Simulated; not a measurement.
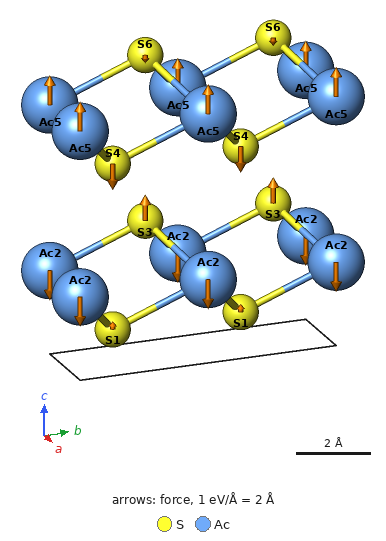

Starting geometry of a slab of composition AcS2 (cut from the P-3m1 phase) with the computed forces as orange arrows. A ball-and-stick model of the 1 × 2 repeat of the cell, outlined in the plane, without the vacuum, seen slightly off an axis.

The slab is the (0 0 1) face of AcS2.

Theory: DFT PBE+D3(BJ), scalar-relativistic, plane waves, PAW. Settings: plane-wave cutoff 600 eV; k-point mesh 9 × 9 × 1; occupations gaussian; smearing width 0.1 eV; no spin polarisation; dipole correction; atoms relaxed in a fixed cell; force threshold 0.02 eV/Å; at most 60 steps.

> What follows when this structure is relaxed?

It isn't relaxed: the largest force vector, on Ac atoms, is 0.41 eV/Å. The final displacements follow the starting forces only in part (cosine between the two patterns 0.53). The largest moves relative to the structure's centre, 0.86 Å, are those of S3 and S4. S3 goes along the normal (+c). Largest moves by element: S 0.86 Å, Ac 0.17 Å. The lattice vectors keep their values. Near-neighbour distances that change, for instance: Ac2–S4 4.195 → 3.453 Å, S3–S4 3.289 → 2.648 Å, Ac2–S3 2.939 → 3.306 Å, Ac5–S6 2.939 → 2.907 Å. New near contacts form: Ac2–S4 (4.19 → 3.45 Å), S3–Ac5 (4.19 → 3.45 Å). Bond angles that change, for instance: Ac5–S4–Ac5 102.0° → 87.4°, S4–Ac5–S4 102.0° → 87.4°, S4–Ac5–S6 180.0° → 167.8°. After 8 geometry steps the energy has fallen by 0.921 eV per cell of the calculation. Largest force component: 0.41 eV/Å at the start, 0.0027 eV/Å at the end. The run took 3.3 min on 2 threads of Arm Neoverse V1, on a shared host, peak memory 1.5 GiB.
